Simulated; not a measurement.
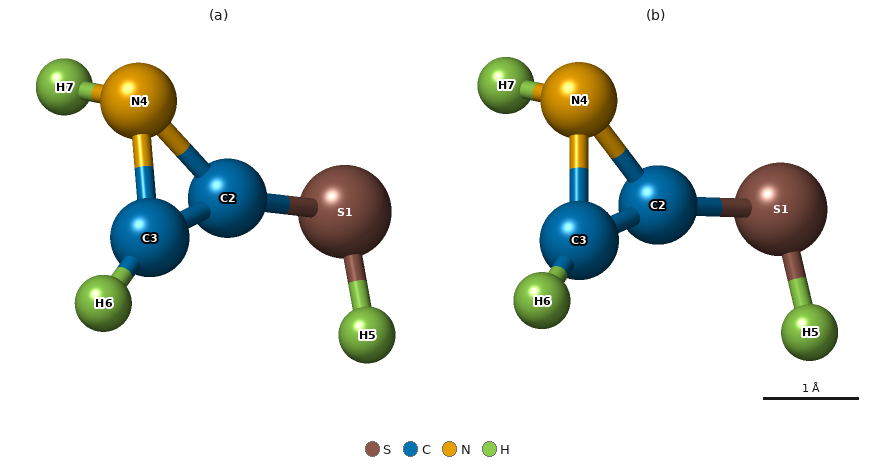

The structure of C₂H₃NS before (left) and after (right) a relaxation, at one scale.

Style: ball-and-stick. Shown from a free direction.

Computed with RKS PBE0-D4/def2-TZVP.

The input:
```yaml
crystal:
  periodic: [false, false, false]
  atoms:
    - {symbol: S, position_ang: [-0.817420, 1.800360, -0.181350]}
    - {symbol: C, position_ang: [0.023790, 0.317420, -0.112440]}
    - {symbol: C, position_ang: [0.189090, -0.954110, -0.264970]}
    - {symbol: N, position_ang: [1.299350, -0.199000, 0.405510]}
    - {symbol: H, position_ang: [-1.905380, 1.292530, -0.771120]}
    - {symbol: H, position_ang: [-0.069760, -1.949460, -0.506590]}
    - {symbol: H, position_ang: [1.280340, -0.307740, 1.430960]}
basis:
  gaussian: {orbitals: def2-TZVP}
hamiltonian: {xc: pbe0, dispersion: d4}
relax: {f_tol: 0.005, max_steps: 200}
```

Summarise the run.

The energy falls by 0.070 eV in 8 accepted moves (9 points after the start). The largest force component goes from 1.4 to 0.0023 eV/Å. The line search rejected the trial step at point 8 of the run, counted from 0. The atom that moves furthest after the best rigid fit is C2 (0.11 Å). By element the largest moves are C 0.11 Å, H 0.09 Å, N 0.04 Å, S 0.03 Å. Among the contacts that change: C3–H6 1.056 → 1.072 Å, C3–N4 1.501 → 1.515 Å, C2–C3 1.291 → 1.277 Å, C2–N4 1.470 → 1.483 Å. Bond angles that change, for instance: S1–C2–N4 138.3° → 133.2°, C3–N4–H7 112.2° → 107.7°, C2–N4–H7 111.8° → 107.4°. The run took about 40 core-seconds on a shared host.
